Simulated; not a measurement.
## Run report: ZrTaBiSiO₈, geometry relaxation (part 1 of 3)

System: ZrTaBiSiO₈ (P1, 24 atoms in the cell).
Method: DFT PBE, scalar-relativistic, plane waves, PAW, no spin polarisation.

The structure was built on a prototype by a generator; it need not be a known phase. It belongs to a series of runs on one base structure; here: elements placed on the fluorite lattice at random, relaxed further on a centred mesh. Figures and captions count atoms from 1; the log counts them from 0 in places.

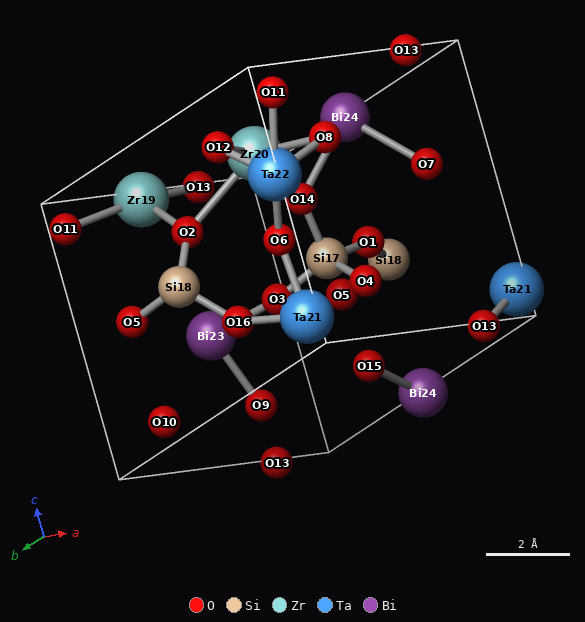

Fig. 1: The input geometry (ball-and-stick view of the cell of the calculation, set on other vectors, seen at an oblique angle; atoms are numbered from 1 in the order of the input). An atom can appear more than once, as a periodic image.

Input file:
```yaml
crystal:
  lattice:
    - [-5.4453285832, 5.0265611026, 0.4308924719]
    - [-5.6535562341, 0.2226648209, 6.2092828727]
    - [-0.1831045365, 5.2743490379, 6.2488431571]
  atoms:
    - { symbol: O, position: [0.6706422225, 0.9450915712, 0.5460164512] }
    - { symbol: O, position: [0.4579572697, 0.9498657975, 0.348914913] }
    - { symbol: O, position: [0.8954131328, 0.1925920988, 0.4039457978] }
    - { symbol: O, position: [0.8028337018, 0.9116270345, 0.819624141] }
    - { symbol: O, position: [0.4602582564, 0.3048732977, 0.2409746787] }
    - { symbol: O, position: [0.3593419328, 0.7032258894, 0.8604738661] }
    - { symbol: O, position: [0.824538514, 0.4684016312, 0.9200888942] }
    - { symbol: O, position: [0.3939406639, 0.3322774265, 0.9138012591] }
    - { symbol: O, position: [0.6168137163, 0.6625465861, 0.2304625184] }
    - { symbol: O, position: [0.0499676632, 0.6933443928, 0.2017991957] }
    - { symbol: O, position: [0.808069841, 0.1095662873, 0.9822519563] }
    - { symbol: O, position: [0.7060280965, 0.4902343434, 0.6353397555] }
    - { symbol: O, position: [0.2639882417, 0.9933265199, 0.0300043734] }
    - { symbol: O, position: [0.0973125841, 0.7679023799, 0.5404107019] }
    - { symbol: O, position: [0.4014909148, 0.3736000324, 0.5549601313] }
    - { symbol: O, position: [0.2160951259, 0.1131352554, 0.6305371204] }
    - { symbol: Si, position: [0.8625530353, 0.9674339438, 0.5721132241] }
    - { symbol: Si, position: [0.4547023377, 0.0762356665, 0.4482507201] }
    - { symbol: Zr, position: [0.5340312549, 0.0039028844, 0.0412865573] }
    - { symbol: Zr, position: [0.4382502811, 0.585676754, 0.5439209253] }
    - { symbol: Ta, position: [0.1234584786, 0.9248464517, 0.9581432805] }
    - { symbol: Ta, position: [0.5862147229, 0.4231407919, 0.9395924446] }
    - { symbol: Bi, position: [0.9402003482, 0.46444571, 0.1191018082] }
    - { symbol: Bi, position: [0.0536265277, 0.5046306338, 0.5354123472] }
  symmetry: { detect: false }
basis:
  ecutwfc: 420
kpoints:
  mp_grid: { grid: [3, 3, 3] }
hamiltonian:
  xc: pbe
scf:
  occupations: { method: gaussian, width: 0.1 }
  lower_state_search: "off"
output:
  forces: true
  stress: true
  eigenvalues: true
relax:
  adjacent_minimum: "off"
  f_tol: 0.04
  max_steps: 25
  cell: { stress_tol: 0.3 }
```

Run as:
```bash
dft run input.yaml --threads 4 --pin off --max-ram 9216MiB --backend cpu --events-out ev --progress --plain --runs-dir out
```

What the program printed:
```
Engine: dft, x86_64-unknown-linux-gnu
Pseudopotentials: kind: paw
Pseudopotential: O, paw, valence charge 6, recommended cutoff 420 eV (normal), O.paw
Pseudopotential: Si, paw, valence charge 4, recommended cutoff 420 eV (normal), Si.paw
Pseudopotential: Zr, paw, valence charge 12, recommended cutoff 420 eV (normal), Zr.paw
Pseudopotential: Ta, paw, valence charge 13, recommended cutoff 420 eV (normal), Ta.paw
Pseudopotential: Bi, paw, valence charge 15, recommended cutoff 420 eV (normal), Bi.paw
Functional definition: PBE
  parameter kappa = 0.804
  parameter beta = 0.06672455060314922
  exchange = pbe_x(kappa = kappa, mu = beta*pi^2/3)
  correlation = pbe_c(beta = beta)
Crystal: 24 atoms, lattice volume = 329.791 Å³
Basis set: ecut = 420 eV, 6455 PW (Γ), exchange–correlation on 100×120×120 points (8 copies of the dense FFT grid, shifted against one another)
Bands: 116, of which v1, the nominal top of the filled ones, is band 92 counted from 1 (91 counted from 0)
Symmetry: 1 space group operations
k-points: 14 of 27 (time reversal used)
Non-local potential: O, projectors of the file, l = 0: 2, l = 1: 2, l = 2: 1
Non-local potential: Si, projectors of the file, l = 0: 2, l = 1: 2, l = 2: 2
Non-local potential: Zr, projectors of the file, l = 0: 3, l = 1: 2, l = 2: 2, l = 3: 2
Non-local potential: Ta, projectors of the file, l = 0: 3, l = 1: 2, l = 2: 2, l = 3: 1
Non-local potential: Bi, projectors of the file, l = 0: 2, l = 1: 2, l = 2: 2, l = 3: 2
PAW form: soft (Blöchl's): semilocal exchange-correlation on the pseudo side does not see the compensation charge
PAW one-centre angular grid: O, 110 points (default); XC on 64 Gauss nodes
PAW one-centre angular grid: Si, 110 points (default); XC on 64 Gauss nodes
PAW one-centre angular grid: Zr, 590 points (default); XC on 64 Gauss nodes
PAW one-centre angular grid: Ta, 590 points (default); XC on 64 Gauss nodes
PAW one-centre angular grid: Bi, 590 points (default); XC on 64 Gauss nodes
Initial density: superposition of atomic densities (neutral atoms: chi_scale 0, normalization atom), corrected by the library's trained network
Initial wavefunctions: pseudopotential atomic-orbital guess
Functional: x = pbe(κ = 0.804, μ = 0.2195149727645171), c = pbe(β = 0.06672455060314922)
SCF iter   1: F=—  HF=-63397.273001 eV  |F-HF|=—  |Δ(HF+E_count)|=         —  Δρ=3.54e-3  dr2=3.53e-2  ethr=1.77e-3  ⟨swp⟩=6.0  Hψ=6759  notcnv=0
preconditioner: auto → Resta (q_TF=auto, 2.475 Å⁻¹)  ε∞=4.0  [insulator: Δε(μ)=3.441 eV  Ē_g=15.241 eV  σ=0.100 eV  W_gap=1.00  n_scr=80 (ndim 8)  ℏωp=26.2 eV  f_vac=0.058  D(μ)=0.00/eV (n_scr^D=0)  ε∞_Penn≈4.0]
SCF iter   2: F=—  HF=-63397.269602 eV  |F-HF|=—  |Δ(HF+E_count)|=   3.40e-3  Δρ=1.87e-3  dr2=7.76e-3  ethr=1.92e-5  ⟨swp⟩=2.0  Hψ=3077  notcnv=0
SCF iter   3: F=—  HF=-63397.269914 eV  |F-HF|=—  |Δ(HF+E_count)|=   3.11e-4  Δρ=8.07e-4  dr2=2.36e-3  ethr=4.22e-6  ⟨swp⟩=2.0  Hψ=2063  notcnv=0
SCF iter   4: F=—  HF=-63397.269952 eV  |F-HF|=—  |Δ(HF+E_count)|=   3.82e-5  Δρ=2.44e-4  dr2=1.99e-4  ethr=1.28e-6  ⟨swp⟩=2.0  Hψ=2078  notcnv=0
SCF iter   5: F=—  HF=-63397.269984 eV  |F-HF|=—  |Δ(HF+E_count)|=   3.15e-5  Δρ=1.59e-4  dr2=7.88e-5  ethr=1.08e-7  ⟨swp⟩=2.0  Hψ=2162  notcnv=0
SCF iter   6: F=—  HF=-63397.269792 eV  |F-HF|=—  |Δ(HF+E_count)|=   1.91e-4  Δρ=5.40e-5  dr2=9.20e-6  ethr=4.28e-8  ⟨swp⟩=2.0  Hψ=2153  notcnv=0
SCF iter   7: F=—  HF=-63397.269795 eV  |F-HF|=—  |Δ(HF+E_count)|=   3.00e-6  Δρ=2.26e-5  dr2=1.49e-6  ethr=5.00e-9  ⟨swp⟩=2.0  Hψ=2092  notcnv=0
SCF iter   8: F=—  HF=-63397.269796 eV  |F-HF|=—  |Δ(HF+E_count)|=   5.05e-7  Δρ=1.05e-5  dr2=3.42e-7  ethr=8.12e-10  ⟨swp⟩=2.0  Hψ=2153  notcnv=0
SCF iter   9: F=-63397.269796 eV  HF=-63397.269796 eV  |F-HF|=2.23e-8  |Δ(HF+E_count)|=   1.42e-7  Δρ=3.16e-6  dr2=3.33e-8  ethr=5.43e-11  ⟨swp⟩=10.0  Hψ=7257  notcnv=0
SCF 1 converged in 9 iterations: F = -63397.269796 eV  dr2 = 3.33e-8
  greatest PAW one-centre occupation: 1.000 electrons in one spin orbital (limit 2), on the Ta atom at site 20 (counted from 0), in its partial waves of l = 0
relax step   1: F+E_penalty+E_count = -63397.26979615 eV  Δ(F+E_penalty+E_count) = +0.000e0 eV  max|allowed force component| = 5.701e-1 eV/Å  Δτ_max = 0.0000 Å  P = +1.172 GPa  Ω = 329.791 Å³  (9 SCF iters, dr2 threshold 1.00e-7 eV, accepted)
Crystal: 24 atoms, lattice volume = 335.220 Å³
Basis set: ecut = 420 eV, 6573 PW (Γ), exchange–correlation on 100×120×120 points (8 copies of the dense FFT grid, shifted against one another)
Initial density: handed on by an earlier stage of this run
Initial wavefunctions: those handed on with the density
iter 1 solved again at ethr=5.80e-5 eV; its pass at ethr=3.10e-3 eV (dr2=1.07e-1 eV) is discarded
SCF iter   1: F=—  HF=-63397.404854 eV  |F-HF|=—  |Δ(HF+E_count)|=         —  Δρ=7.28e-3  dr2=1.07e-1  ethr=5.80e-5  ⟨swp⟩=1.8  Hψ=9268  notcnv=0
preconditioner: auto → Resta (q_TF=auto, 2.469 Å⁻¹)  ε∞=3.9  [insulator: Δε(μ)=3.457 eV  Ē_g=15.171 eV  σ=0.100 eV  W_gap=1.00  n_scr=80 (ndim 8)  ℏωp=26.0 eV  f_vac=0.064  D(μ)=0.00/eV (n_scr^D=0)  ε∞_Penn≈3.9]
SCF iter   2: F=—  HF=-63397.393379 eV  |F-HF|=—  |Δ(HF+E_count)|=   1.15e-2  Δρ=3.81e-3  dr2=2.87e-2  ethr=5.80e-5  ⟨swp⟩=2.0  Hψ=2357  notcnv=0
SCF iter   3: F=—  HF=-63397.393114 eV  |F-HF|=—  |Δ(HF+E_count)|=   2.65e-4  Δρ=1.97e-3  dr2=1.09e-2  ethr=1.56e-5  ⟨swp⟩=2.0  Hψ=2338  notcnv=0
SCF iter   4: F=—  HF=-63397.392662 eV  |F-HF|=—  |Δ(HF+E_count)|=   4.52e-4  Δρ=4.25e-4  dr2=6.62e-4  ethr=5.90e-6  ⟨swp⟩=2.0  Hψ=2338  notcnv=0
SCF iter   5: F=—  HF=-63397.392638 eV  |F-HF|=—  |Δ(HF+E_count)|=   2.31e-5  Δρ=3.08e-4  dr2=2.81e-4  ethr=3.60e-7  ⟨swp⟩=2.0  Hψ=2443  notcnv=0
SCF iter   6: F=—  HF=-63397.392629 eV  |F-HF|=—  |Δ(HF+E_count)|=   9.55e-6  Δρ=8.31e-5  dr2=2.12e-5  ethr=1.53e-7  ⟨swp⟩=2.0  Hψ=2299  notcnv=0
SCF iter   7: F=—  HF=-63397.392648 eV  |F-HF|=—  |Δ(HF+E_count)|=   1.89e-5  Δρ=5.34e-5  dr2=8.77e-6  ethr=1.15e-8  ⟨swp⟩=2.0  Hψ=2364  notcnv=0
SCF iter   8: F=-63397.392648 eV  HF=-63397.392648 eV  |F-HF|=2.82e-7  |Δ(HF+E_count)|=   3.69e-7  Δρ=1.42e-5  dr2=7.24e-7  ethr=1.30e-9  ⟨swp⟩=6.4  Hψ=6584  notcnv=0
SCF 2 converged in 8 iterations: F = -63397.392648 eV  dr2 = 7.24e-7
relax step   2: F+E_penalty+E_count = -63397.39264848 eV  Δ(F+E_penalty+E_count) = -1.229e-1 eV  max|allowed force component| = 4.582e-1 eV/Å  Δτ_max = 0.0800 Å  P = -0.616 GPa  Ω = 335.220 Å³  energy of the carried Pulay correction = -1.988e-2 eV  (8 SCF iters, dr2 threshold 2.40e-6 eV, accepted)
[... from here on the SCF iterations and repeated set-up lines of each step are left out, up to the last step ...]
SCF 3 converged in 7 iterations: F = -63397.456553 eV  dr2 = 6.92e-7
relax step   3: F+E_penalty+E_count = -63397.45655277 eV  Δ(F+E_penalty+E_count) = -6.390e-2 eV  max|allowed force component| = 3.764e-1 eV/Å  Δτ_max = 0.0387 Å  P = -0.501 GPa  Ω = 335.332 Å³  energy of the carried Pulay correction = -2.029e-2 eV  (7 SCF iters, dr2 threshold 2.40e-6 eV, accepted)
SCF 4 converged in 8 iterations: F = -63397.534217 eV  dr2 = 2.74e-7
relax step   4: F+E_penalty+E_count = -63397.53421689 eV  Δ(F+E_penalty+E_count) = -7.766e-2 eV  max|allowed force component| = 3.776e-1 eV/Å  Δτ_max = 0.0794 Å  P = +0.091 GPa  Ω = 334.759 Å³  energy of the carried Pulay correction = -1.820e-2 eV  (8 SCF iters, dr2 threshold 2.40e-6 eV, accepted)
SCF 5 converged in 7 iterations: F = -63397.565209 eV  dr2 = 1.74e-6
relax step   5: F+E_penalty+E_count = -63397.56520871 eV  Δ(F+E_penalty+E_count) = -3.099e-2 eV  max|allowed force component| = 2.221e-1 eV/Å  Δτ_max = 0.0658 Å  P = -0.294 GPa  Ω = 336.889 Å³  energy of the carried Pulay correction = -2.593e-2 eV  (7 SCF iters, dr2 threshold 2.40e-6 eV, accepted)
SCF 6 converged in 8 iterations: F = -63397.598921 eV  dr2 = 3.95e-7
relax step   6: F+E_penalty+E_count = -63397.59892061 eV  Δ(F+E_penalty+E_count) = -3.371e-2 eV  max|allowed force component| = 3.921e-1 eV/Å  Δτ_max = 0.0972 Å  P = +0.267 GPa  Ω = 338.514 Å³  energy of the carried Pulay correction = -3.178e-2 eV  (8 SCF iters, dr2 threshold 2.40e-6 eV, accepted)
SCF 7 converged in 7 iterations: F = -63397.615611 eV  dr2 = 2.33e-6
relax step   7: F+E_penalty+E_count = -63397.61561101 eV  Δ(F+E_penalty+E_count) = -1.669e-2 eV  max|allowed force component| = 3.579e-1 eV/Å  Δτ_max = 0.0647 Å  P = +0.034 GPa  Ω = 340.887 Å³  energy of the carried Pulay correction = -4.029e-2 eV  (7 SCF iters, dr2 threshold 2.40e-6 eV, accepted)
SCF 8 converged in 8 iterations: F = -63397.599182 eV  dr2 = 1.13e-6
relax step   8: F+E_penalty+E_count = -63397.59918203 eV  Δ(F+E_penalty+E_count) = +1.643e-2 eV  max|allowed force component| = 2.928e-1 eV/Å  Δτ_max = 0.1459 Å  P = -0.118 GPa  Ω = 344.870 Å³  energy of the carried Pulay correction = -5.442e-2 eV  (8 SCF iters, dr2 threshold 2.40e-6 eV, rejected (line search))
SCF 9 converged in 11 iterations: F = -63397.630160 eV  dr2 = 2.37e-9
relax step   9: F+E_penalty+E_count = -63397.63016003 eV  Δ(F+E_penalty+E_count) = -1.455e-2 eV  max|allowed force component| = 1.230e-1 eV/Å  Δτ_max = 0.0707 Å  P = -0.058 GPa  Ω = 343.205 Å³  energy of the carried Pulay correction = -4.853e-2 eV  (11 SCF iters, accepted)
SCF 10 converged in 7 iterations: F = -63397.631181 eV  dr2 = 4.46e-7
relax step  10: F+E_penalty+E_count = -63397.63118136 eV  Δ(F+E_penalty+E_count) = -1.021e-3 eV  max|allowed force component| = 9.645e-2 eV/Å  Δτ_max = 0.0486 Å  P = -0.110 GPa  Ω = 344.053 Å³  energy of the carried Pulay correction = -5.154e-2 eV  (7 SCF iters, dr2 threshold 9.45e-7 eV, accepted)
SCF 11 converged in 7 iterations: F = -63397.632641 eV  dr2 = 6.00e-8
relax step  11: F+E_penalty+E_count = -63397.63264119 eV  Δ(F+E_penalty+E_count) = -1.460e-3 eV  max|allowed force component| = 4.031e-2 eV/Å  Δτ_max = 0.0260 Å  P = +0.041 GPa  Ω = 343.988 Å³  energy of the carried Pulay correction = -5.130e-2 eV  (7 SCF iters, dr2 threshold 5.81e-7 eV, accepted)
SCF 12 converged in 7 iterations: F = -63397.632577 eV  dr2 = 2.83e-8
relax step  12: F+E_penalty+E_count = -63397.63257695 eV  Δ(F+E_penalty+E_count) = +6.424e-5 eV  max|allowed force component| = 2.710e-2 eV/Å  Δτ_max = 0.0098 Å  P = +0.005 GPa  Ω = 344.091 Å³  energy of the carried Pulay correction = -5.167e-2 eV  (7 SCF iters, dr2 threshold 1.02e-7 eV, accepted)
SCF 13 converged in 7 iterations: F = -63397.726078 eV  dr2 = 1.69e-9
relax step  13: F+E_penalty+E_count = -63397.72607819 eV  Δ(F+E_penalty+E_count) = -9.350e-2 eV  max|allowed force component| = 2.743e-2 eV/Å  Δτ_max = 0.0000 Å  P = +0.425 GPa  Ω = 344.091 Å³  stress off target by 7.97e-1 GPa  SCF on the basis re-selected at this cell (its energy is not comparable with the rows above)  (7 SCF iters)
SCF 14 converged in 8 iterations: F = -63397.721246 eV  dr2 = 1.40e-7
relax step  14: F+E_penalty+E_count = -63397.72124647 eV  Δ(F+E_penalty+E_count) = +4.832e-3 eV  max|allowed force component| = 1.150e-1 eV/Å  Δτ_max = 0.0619 Å  P = -0.121 GPa  Ω = 347.183 Å³  energy of the carried Pulay correction = -1.132e-2 eV  (8 SCF iters, dr2 threshold 1.59e-6 eV, accepted)
SCF 15 converged in 6 iterations: F = -63397.724404 eV  dr2 = 7.36e-7
relax step  15: F+E_penalty+E_count = -63397.72440404 eV  Δ(F+E_penalty+E_count) = -3.158e-3 eV  max|allowed force component| = 8.979e-2 eV/Å  Δτ_max = 0.0166 Å  P = -0.013 GPa  Ω = 347.229 Å³  energy of the carried Pulay correction = -1.150e-2 eV  (6 SCF iters, dr2 threshold 8.26e-7 eV, accepted)
SCF 16 converged in 5 iterations: F = -63397.725231 eV  dr2 = 4.72e-7
```

Timing: the PBE cell relaxation behind this (24 atoms in its input) took 3 min on 4 threads of Intel Xeon 6975P-C (Granite Rapids), with a peak memory of 1.5 GiB. The host was shared, and the program was a development build.
